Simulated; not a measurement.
# Alloy of GaN and ScN (19 of 48 Ga sites exchanged), 96 atoms with displaced atoms

Aim: forces and frontier levels of a cell whose atoms are off their sites, by PBEsol, HSE06 and r²SCAN.

Method: density functional theory, PAW datasets, plane waves.

## 1. Starting point

96 atoms (29 Ga, 19 Sc, 48 N); a = 10.159 Å, b = 11.730 Å, c = 9.785 Å, α = 90.00°, β = 90.00°, γ = 90.00°. All atoms were shaken off their sites by about 0.11 Å along each axis.

Steps to follow: (2) PBEsol single point at the single k point (¼, ¼, ¼), on 1 × data-centre GPU with 4 threads; (3) HSE06 single point at the single k point (¼, ¼, ¼), on 1 × data-centre GPU with 4 threads; (4) r²SCAN single point at the single k point (¼, ¼, ¼), on 1 × data-centre GPU with 4 threads.

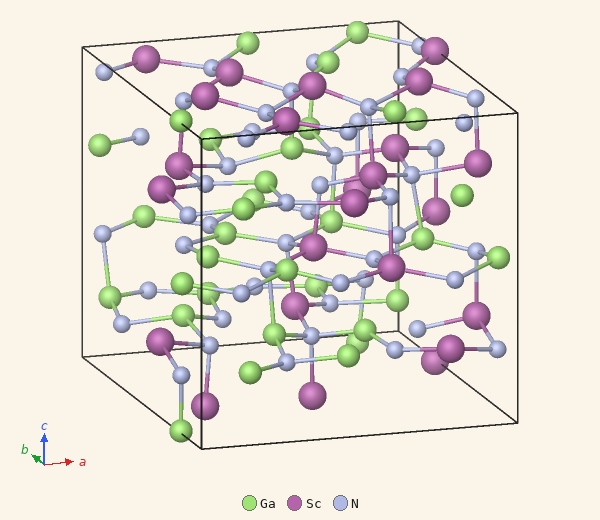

The starting cell, seen slightly off an axis (gallium green, scandium pink, nitrogen light blue). Atoms on faces are repeated.

## 2. PBEsol single point

in.yaml

```yaml
crystal:
  lattice:
    - [10.158850, 0.000000, 0.000000]
    - [0.000000, 11.730429, 0.000000]
    - [0.000000, 0.000000, 9.785323]
  atoms:
    - { symbol: Ga, position: [0.181152, 0.071224, 0.210415] }
    - { symbol: Ga, position: [0.160466, 0.072408, 0.739525] }
    - { symbol: Ga, position: [0.500843, 0.096311, 0.230402] }
    - { symbol: Ga, position: [0.350130, 0.317863, 0.246519] }
    - { symbol: Ga, position: [0.327193, 0.327641, 0.736829] }
    - { symbol: Ga, position: [0.164804, 0.589944, 0.242196] }
    - { symbol: Ga, position: [0.020042, 0.820690, 0.244659] }
    - { symbol: Ga, position: [0.998590, 0.849003, 0.728022] }
    - { symbol: Ga, position: [0.853348, 0.076423, 0.724297] }
    - { symbol: Ga, position: [0.640763, 0.327470, 0.232384] }
    - { symbol: Ga, position: [0.505863, 0.583224, 0.755244] }
    - { symbol: Ga, position: [0.336298, 0.834280, 0.226603] }
    - { symbol: Ga, position: [0.338469, 0.823607, 0.726120] }
    - { symbol: Ga, position: [0.841396, 0.587410, 0.234656] }
    - { symbol: Ga, position: [0.677192, 0.833932, 0.222531] }
    - { symbol: Ga, position: [0.651355, 0.824068, 0.735275] }
    - { symbol: Ga, position: [0.002256, 0.167122, 0.484046] }
    - { symbol: Ga, position: [0.007538, 0.192175, 0.001343] }
    - { symbol: Ga, position: [0.334919, 0.171555, 0.498532] }
    - { symbol: Ga, position: [0.180533, 0.424610, 0.479235] }
    - { symbol: Ga, position: [0.674724, 0.168150, 0.981690] }
    - { symbol: Ga, position: [0.330851, 0.677440, 0.467297] }
    - { symbol: Ga, position: [0.161211, 0.909029, 0.467319] }
    - { symbol: Ga, position: [0.851404, 0.401081, 0.488013] }
    - { symbol: Ga, position: [0.661182, 0.662840, 0.481529] }
    - { symbol: Ga, position: [0.652970, 0.670013, 0.993885] }
    - { symbol: Ga, position: [0.508833, 0.914967, 0.488857] }
    - { symbol: Ga, position: [0.494483, 0.922335, 0.994148] }
    - { symbol: Ga, position: [0.838336, 0.914269, 0.002360] }
    - { symbol: Sc, position: [0.001516, 0.349719, 0.242547] }
    - { symbol: Sc, position: [0.996543, 0.324260, 0.741809] }
    - { symbol: Sc, position: [0.509038, 0.067644, 0.730678] }
    - { symbol: Sc, position: [0.149896, 0.586118, 0.727104] }
    - { symbol: Sc, position: [0.825478, 0.098678, 0.225098] }
    - { symbol: Sc, position: [0.667385, 0.328445, 0.728914] }
    - { symbol: Sc, position: [0.516404, 0.584936, 0.245004] }
    - { symbol: Sc, position: [0.829260, 0.575221, 0.730795] }
    - { symbol: Sc, position: [0.332746, 0.169421, 0.979751] }
    - { symbol: Sc, position: [0.168659, 0.416915, 0.000888] }
    - { symbol: Sc, position: [0.995829, 0.672975, 0.483454] }
    - { symbol: Sc, position: [0.991805, 0.672334, 0.001411] }
    - { symbol: Sc, position: [0.660971, 0.159531, 0.482166] }
    - { symbol: Sc, position: [0.510149, 0.413788, 0.485473] }
    - { symbol: Sc, position: [0.510338, 0.422672, 0.003651] }
    - { symbol: Sc, position: [0.332622, 0.647930, 0.994401] }
    - { symbol: Sc, position: [0.164007, 0.899044, 0.977200] }
    - { symbol: Sc, position: [0.846585, 0.421343, 0.989575] }
    - { symbol: Sc, position: [0.833792, 0.905421, 0.498717] }
    - { symbol: N, position: [0.001784, 0.173967, 0.186379] }
    - { symbol: N, position: [0.015976, 0.153934, 0.707427] }
    - { symbol: N, position: [0.338555, 0.182675, 0.197412] }
    - { symbol: N, position: [0.331297, 0.166619, 0.717765] }
    - { symbol: N, position: [0.186568, 0.424278, 0.192937] }
    - { symbol: N, position: [0.172368, 0.423013, 0.715539] }
    - { symbol: N, position: [0.004212, 0.678683, 0.201542] }
    - { symbol: N, position: [0.987882, 0.654665, 0.693892] }
    - { symbol: N, position: [0.683671, 0.189461, 0.206583] }
    - { symbol: N, position: [0.663206, 0.176701, 0.705918] }
    - { symbol: N, position: [0.499053, 0.401873, 0.204040] }
    - { symbol: N, position: [0.528143, 0.404157, 0.687429] }
    - { symbol: N, position: [0.318144, 0.666824, 0.194881] }
    - { symbol: N, position: [0.334359, 0.666161, 0.686905] }
    - { symbol: N, position: [0.168180, 0.891807, 0.232940] }
    - { symbol: N, position: [0.156597, 0.925959, 0.719779] }
    - { symbol: N, position: [0.836806, 0.406840, 0.196656] }
    - { symbol: N, position: [0.821818, 0.417127, 0.691802] }
    - { symbol: N, position: [0.662338, 0.678276, 0.213179] }
    - { symbol: N, position: [0.671828, 0.662977, 0.693408] }
    - { symbol: N, position: [0.507692, 0.901221, 0.214587] }
    - { symbol: N, position: [0.506298, 0.916333, 0.708637] }
    - { symbol: N, position: [0.860740, 0.912227, 0.205555] }
    - { symbol: N, position: [0.837590, 0.907951, 0.716574] }
    - { symbol: N, position: [0.159891, 0.088952, 0.462136] }
    - { symbol: N, position: [0.172459, 0.081453, 0.963117] }
    - { symbol: N, position: [0.992133, 0.325381, 0.458450] }
    - { symbol: N, position: [0.992195, 0.332159, 0.949167] }
    - { symbol: N, position: [0.477015, 0.097796, 0.466448] }
    - { symbol: N, position: [0.491688, 0.072169, 0.961118] }
    - { symbol: N, position: [0.336078, 0.325348, 0.453233] }
    - { symbol: N, position: [0.335572, 0.345987, 0.953618] }
    - { symbol: N, position: [0.169305, 0.595768, 0.467400] }
    - { symbol: N, position: [0.159207, 0.570794, 0.939882] }
    - { symbol: N, position: [0.007499, 0.848932, 0.441925] }
    - { symbol: N, position: [0.003410, 0.825080, 0.970982] }
    - { symbol: N, position: [0.831029, 0.077321, 0.453353] }
    - { symbol: N, position: [0.859294, 0.075745, 0.957903] }
    - { symbol: N, position: [0.673610, 0.336273, 0.456563] }
    - { symbol: N, position: [0.659335, 0.345358, 0.945731] }
    - { symbol: N, position: [0.489982, 0.588290, 0.449511] }
    - { symbol: N, position: [0.498270, 0.566024, 0.944175] }
    - { symbol: N, position: [0.338394, 0.828876, 0.448527] }
    - { symbol: N, position: [0.345754, 0.829231, 0.953921] }
    - { symbol: N, position: [0.838736, 0.582367, 0.447200] }
    - { symbol: N, position: [0.851495, 0.575898, 0.958614] }
    - { symbol: N, position: [0.655219, 0.834763, 0.464590] }
    - { symbol: N, position: [0.669118, 0.824266, 0.945981] }
  symmetry: { detect: false }
kpoints:
  mp_grid: { grid: [1, 1, 1], shift: [0.25, 0.25, 0.25] }
hamiltonian:
  xc: pbesol
scf:
  occupations: { method: fermi_dirac, width: 0.01 }
output:
  forces: true
  eigenvalues: true
  stress: true
  populations: true
  eigenstates: { kpoints: [[0.25, 0.25, 0.25]], e_range: [-6.0, 6.0], localisation: true }
```

The program printed:

```text
Pseudopotentials: kind: paw
Functional definition: PBEsol
  exchange = pbesol_x
  correlation = pbesol_c
Crystal: 96 atoms, lattice volume = 1166.094 Å³
Basis set: ecut = 420 eV, 22819 PW (Γ), exchange–correlation on 144×160×144 points (8 copies of the dense FFT grid, shifted against one another)
Bands: 509, of which v1, the nominal top of the filled ones, is band 413 counted from 1 (412 counted from 0)
Symmetry: 1 space group operations
k-points: 1
Non-local potential: Ga, projectors of the file, l = 0: 2, l = 1: 2, l = 2: 3, l = 3: 1
Non-local potential: Sc, projectors of the file, l = 0: 3, l = 1: 2, l = 2: 3, l = 3: 1
Non-local potential: N, projectors of the file, l = 0: 2, l = 1: 2, l = 2: 1
PAW form: soft (Blöchl's): semilocal exchange-correlation on the pseudo side does not see the compensation charge
PAW frozen core: Ga, regenerated for the run's functional, and the local potential with it (the file was generated under x = pbe(κ = 0.804, μ = 0.2195149727645171), c = pbe(β = 0.06672455060314922))
PAW frozen core: Sc, regenerated for the run's functional, and the local potential with it (the file was generated under x = pbe(κ = 0.804, μ = 0.2195149727645171), c = pbe(β = 0.06672455060314922))
PAW frozen core: N, regenerated for the run's functional, and the local potential with it (the file was generated under x = pbe(κ = 0.804, μ = 0.2195149727645171), c = pbe(β = 0.06672455060314922))
PAW one-centre angular grid: Ga, 590 points (default); XC on 64 Gauss nodes
PAW one-centre angular grid: Sc, 590 points (default); XC on 64 Gauss nodes
PAW one-centre angular grid: N, 110 points (default); XC on 64 Gauss nodes
Initial density: superposition of atomic densities (neutral atoms: chi_scale 0, normalization atom), corrected by the library's trained network
Initial wavefunctions: pseudopotential atomic-orbital guess
Functional: x = pbesol(κ = 0.804, μ = 0.12345679012345678), c = pbesol(β = 0.046)
SCF iter   1: F=—  HF=-166897.098846 eV  |F-HF|=—  |Δ(HF+E_count)|=         —  Δρ=1.12e-2  dr2=1.52e0  ethr=1.77e-3  ⟨swp⟩=6.0  Hψ=1903  notcnv=0  defer=77
preconditioner: auto → Resta (q_TF=auto, 2.576 Å⁻¹)  ε∞=4.6  [insulator: Δε(μ)=1.877 eV  Ē_g=16.021 eV  σ=0.010 eV  W_gap=1.00  n_scr=344 (ndim 8)  ℏωp=30.5 eV  f_vac=0.008  D(μ)=0.00/eV (n_scr^D=0)  ε∞_Penn≈4.6]
SCF iter   2: F=—  HF=-166896.747620 eV  |F-HF|=—  |Δ(HF+E_count)|=   3.51e-1  Δρ=3.80e-3  dr2=2.01e-1  ethr=1.84e-4  ⟨swp⟩=2.0  Hψ=683  notcnv=0  defer=87
SCF iter   3: F=—  HF=-166896.706846 eV  |F-HF|=—  |Δ(HF+E_count)|=   4.08e-2  Δρ=9.37e-4  dr2=9.50e-3  ethr=2.43e-5  ⟨swp⟩=4.0  Hψ=610  notcnv=0  defer=87
SCF iter   4: F=—  HF=-166896.703626 eV  |F-HF|=—  |Δ(HF+E_count)|=   3.22e-3  Δρ=3.60e-4  dr2=1.63e-3  ethr=1.15e-6  ⟨swp⟩=2.0  Hψ=768  notcnv=0  defer=87
SCF iter   5: F=—  HF=-166896.704891 eV  |F-HF|=—  |Δ(HF+E_count)|=   1.26e-3  Δρ=1.09e-4  dr2=1.63e-4  ethr=1.98e-7  ⟨swp⟩=2.0  Hψ=759  notcnv=0  defer=87
SCF iter   6: F=—  HF=-166896.702922 eV  |F-HF|=—  |Δ(HF+E_count)|=   1.97e-3  Δρ=3.05e-5  dr2=1.26e-5  ethr=1.97e-8  ⟨swp⟩=2.0  Hψ=682  notcnv=0  defer=87
SCF iter   7: F=—  HF=-166896.706121 eV  |F-HF|=—  |Δ(HF+E_count)|=   3.20e-3  Δρ=1.22e-5  dr2=1.37e-6  ethr=1.53e-9  ⟨swp⟩=2.0  Hψ=916  notcnv=0  defer=87
SCF iter   8: F=—  HF=-166896.706121 eV  |F-HF|=—  |Δ(HF+E_count)|=   5.55e-7  Δρ=5.59e-6  dr2=2.84e-7  ethr=1.66e-10  ⟨swp⟩=2.0  Hψ=759  notcnv=0  defer=87
SCF iter   9: F=-166896.706121 eV  HF=-166896.706121 eV  |F-HF|=8.15e-9  |Δ(HF+E_count)|=   3.54e-8  Δρ=1.53e-6  dr2=2.91e-8  ethr=1.21e-11  ⟨swp⟩=13.0  Hψ=2362  notcnv=0
SCF 1 converged in 9 iterations: F = -166896.706121 eV  dr2 = 2.91e-8
NSCF: frozen V_eff on 1 k-points
SCF converged after 9 iterations
Free energy (F): -166896.706121 eV
Harris-Foulkes:  -166896.706121 eV  (|F-HF|=8.15e-9)
Internal energy: -166896.706121 eV  (E = F + TS)
E sigma→0 (E₀):  -166896.706121 eV
Fermi energy:    10.678814 eV
--- Per-component energies (eV) ---
  E_band       = -2755.541630
  E_kinetic    = 14724.669897
  E_local      = -77365.251035  (includes V_loc(G=0)·N_el)
  E_nonlocal   = 16255.797215
  E_hartree    = 33355.945459
  E_xc         = -6842.438914
  E_vxc        = -7828.459551  (∫ρ·V_xc dr)
  E_paw        = -80246.533045  (= ΣΔE_a)
  E_vpaw       = -15254.196725  (= ΣTr[D̂ρ^β])
  E_aug_tail   = 0.001151  (compensation charges beyond the density's cutoff)
  E_ewald      = -66807.723424
  E_core_change = 28.826576  (= ΣΔE_core)
  E_smearing   = -0.000000  (= −TS)
  E_closure    = -0.000000  (closes the sum)
  Σ components = -166896.706121   (vs F -166896.706121, Δ=0.00e0)
--- Forces (eV/Å), atoms counted from 1 ---
  atom   1  Ga    -1.71034024     1.11067142     1.11461784
  atom   2  Ga     2.70568555     3.33005847     1.06723780
  atom   3  Ga    -0.15141629    -1.07513126     0.53314598
  atom   4  Ga    -2.03483012     6.25089498     2.01243984
  atom   5  Ga     0.74148652     1.35004710     1.44536398
  atom   6  Ga     0.00206333    -1.14053700     0.32437187
  atom   7  Ga    -4.11821125     2.97360993     0.51376292
  atom   8  Ga     0.98410670    -2.89311423     1.44525725
  atom   9  Ga    -1.59498324     0.30732502     1.63192383
  atom  10  Ga     4.47437364     3.08517519     2.25654660
  atom  11  Ga    -0.47788143    -0.36719481    -3.06931924
  atom  12  Ga     0.89721802    -1.45306017     1.04246383
  atom  13  Ga    -0.28550467     0.55553581     1.35393082
  atom  14  Ga    -0.74369726    -0.87295080     0.82522239
  atom  15  Ga     1.29376780     1.63939285     1.63661891
  atom  16  Ga     2.26226857    -0.83640286     1.04446856
  atom  17  Ga    -0.34271171    -1.46579449     0.55532417
  atom  18  Ga     0.42979551    -5.55057908    -0.57392837
  atom  19  Ga    -5.20338296     0.18284152     1.78566951
  atom  20  Ga    -0.15355225    -0.64869645     1.59604899
  atom  21  Ga     0.17638269     0.41171788    -0.96641779
  atom  22  Ga     1.02649607    -2.16329564     2.26834923
  atom  23  Ga     3.97803912     3.20806878     0.60212354
  atom  24  Ga    -5.39502067     3.13387478     1.34905406
  atom  25  Ga    -0.03694732     0.31279335     1.33908739
  atom  26  Ga     1.22711852    -1.00831968     0.06639473
  atom  27  Ga    -3.27837811     0.85038421    -0.00678072
  atom  28  Ga     0.85262801    -2.99770042     0.63701677
  atom  29  Ga     0.59177612    -0.36735801    -0.36549684
  atom  30  Sc     2.62892761    -2.79024297     0.91740364
  atom  31  Sc     0.62161042     1.16149433    -1.43408006
  atom  32  Sc    -1.28182661     6.22017933     1.43446363
  atom  33  Sc     4.14898936    -0.21524293     0.98912635
  atom  34  Sc     5.84872619    -4.65701500     0.72695331
  atom  35  Sc     4.15334202     0.56570590     3.26474702
  atom  36  Sc    -4.09618384    -1.46501895     0.49752307
  atom  37  Sc    -0.36584882     0.59834554     1.66897648
  atom  38  Sc     0.49067580     1.85362763    -1.00348406
  atom  39  Sc    -0.24503692    -0.75279356    -3.38696273
  atom  40  Sc     0.35832495     0.70717156     0.52649539
  atom  41  Sc     2.91306578    -3.26023535    -1.91536903
  atom  42  Sc     0.99581090     1.88510774     1.12173439
  atom  43  Sc    -1.52259193     1.20177364     0.42900470
  atom  44  Sc    -2.59096456    -5.46176584    -0.61616890
  atom  45  Sc    -1.67813440     1.83892408    -1.87410273
  atom  46  Sc     2.26128157     3.09016515    -0.16125177
  atom  47  Sc    -4.66314444    -1.93896343     0.65788327
  atom  48  Sc    -0.80647419     1.80973902    -0.91982955
  atom  49  N      1.58569285    -0.07559016     2.42988019
  atom  50  N     -2.56395631     0.94970175    -1.38314298
  atom  51  N     -0.11917698    -7.38441222    -1.48761908
  atom  52  N     -0.71194920    -0.84775624    -0.51520583
  atom  53  N     -0.12337009     0.58722878     4.31752786
  atom  54  N      0.00298003    -3.11699791    -2.03900421
  atom  55  N     -0.42606205    -4.98779080     2.05579721
  atom  56  N     -0.61819417     4.74869563    -1.13785661
  atom  57  N     -4.98591813    -3.06049491    -1.34003574
  atom  58  N      1.94510879    -7.51367432    -1.53056115
  atom  59  N     -1.93435066     3.26631783     1.60709388
  atom  60  N     -8.80156243     5.36382103    -0.23560507
  atom  61  N      1.87610773     0.46005462     1.39825294
  atom  62  N      1.20107391     0.12987553     0.65527197
  atom  63  N      3.36732913     4.60307739    -2.22430358
  atom  64  N      1.92069193    -4.77074582    -0.72405863
  atom  65  N     -3.08026334     2.72480609     0.79417768
  atom  66  N      3.71630399    -1.33713000    -0.77031764
  atom  67  N      3.36348830    -0.51900677    -1.85596223
  atom  68  N     -3.23363539     1.39116987    -0.40912673
  atom  69  N     -0.27848445     2.68559863    -1.38126108
  atom  70  N     -1.39526499    -5.19916335    -1.80212350
  atom  71  N     -2.72082805    -0.46262758    -0.32479694
  atom  72  N     -2.16165862     1.17612817    -0.97330024
  atom  73  N      1.88401114    -1.34049281    -1.46714854
  atom  74  N     -2.23742524    -0.58369216     0.68627414
  atom  75  N      4.64563660    -0.40891892    -0.89937807
  atom  76  N      2.49644053     0.70485456    -1.30691064
  atom  77  N      3.74839816    -4.27507179    -1.85808654
  atom  78  N      3.11189805     1.58717116    -0.33765469
  atom  79  N     -1.33431959     1.13670212    -0.82288230
  atom  80  N      1.08467042    -1.36267804    -1.41212260
  atom  81  N      0.49943070    -2.21103562    -1.74356621
  atom  82  N     -0.13988615     3.31452361     0.31002081
  atom  83  N     -1.83007355    -2.71223703     0.86609729
  atom  84  N     -3.06066818     3.36530427    -2.20709774
  atom  85  N      1.32865468     0.49654402    -0.22728643
  atom  86  N     -2.30987834     1.14452542    -0.52175156
  atom  87  N      1.87182485    -1.15875336    -1.27833780
  atom  88  N      3.27388249    -3.79234451     0.06999378
  atom  89  N      1.11758162     0.35586741    -0.87333338
  atom  90  N      2.07010260     6.79264321    -0.25087531
  atom  91  N     -0.22969869     3.29514555    -0.16874366
  atom  92  N      0.44482045    -0.74303453    -0.55297311
  atom  93  N     -2.29616383    -1.13590998    -1.15969440
  atom  94  N     -4.67900905     2.97752728    -1.35940811
  atom  95  N      1.74983969    -1.93081089    -1.15290076
  atom  96  N     -0.32103649     1.41991469     0.15657400
  max |Σ_I F_I| component: 8.89e-5 eV/Å
--- Stress (GPa, compression-positive) ---
       11.427617      -2.850740      -0.092555
       -2.850740      14.951652      -0.443546
       -0.092555      -0.443546       3.860060
  P = ⅓ Tr σ = 10.0798 GPa (100.798 kbar)
--- Band table (eV) ---
  k-point 0: bands = [... 401 lower levels ..., "9.1092", "9.1452", "9.1782", "9.2057", "9.2537", "9.2849", "9.3507", "9.4073", "9.5066", "9.5425", "9.5907", "9.6968", "11.6608", "12.1021", "12.2828", "12.4251", "12.4614", "12.5439", "12.6249", "12.6760", "12.6985", "12.7895", "12.8271", "12.8997", ... 84 higher levels ...]
--- Löwdin populations: 96 sites ---
  site symbol       q [e]
     0     Ga     12.3495
     1     Ga     12.2743
[... 94 atoms left out ...]
  spilling = 0.002630 (of n_electrons = 826.000000)
```

It took 24 s on 1 × data-centre GPU with 4 threads, shared host; peak host memory 1.9 GiB.

At the single k point (¼, ¼, ¼) the filled levels end at 9.697 eV and the empty ones begin at 11.661 eV, a spacing of 1.96 eV.

The states next to the gap (eigenstates.tsv), from the top filled level:

| level (eV) | spin | filling | atoms sharing it | main element | its share | largest atom |
| --- | --- | --- | --- | --- | --- | --- |
| -0.41 | both | 2.00 | 36.9 | N | 0.81 | – |
| -0.35 | both | 2.00 | 26.9 | N | 0.80 | N60 (0.10) |
| -0.29 | both | 2.00 | 24.0 | N | 0.80 | N60 (0.15) |
| -0.19 | both | 2.00 | 28.9 | N | 0.84 | – |
| -0.15 | both | 2.00 | 25.1 | N | 0.84 | N62 (0.14) |
| -0.11 | both | 2.00 | 27.7 | N | 0.83 | – |
| 0.00 | both | 2.00 | 14.0 | N | 0.86 | N73 (0.22) |
| 1.96 | both | 0.00 | 29.9 | N | 0.55 | Ga3 (0.12) |

Root-mean-square force by element: Ga 3.53, Sc 4.16, N 4.30 eV/Å; the largest is 10.31 eV/Å.

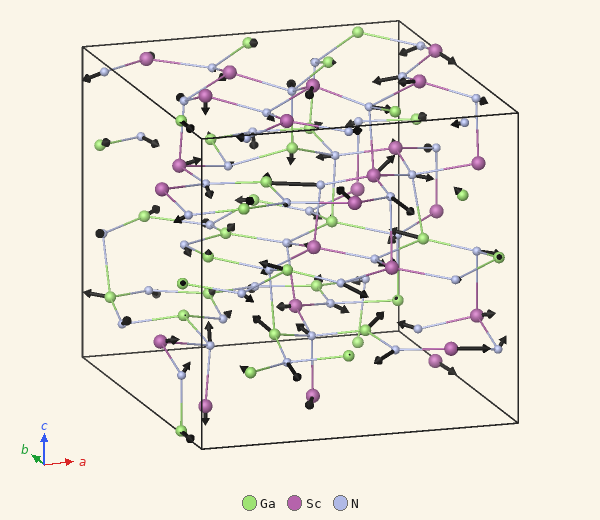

Forces as black arrows, 0.17 Å for 1 eV/Å.

(Part 1 of 3 ends here.)
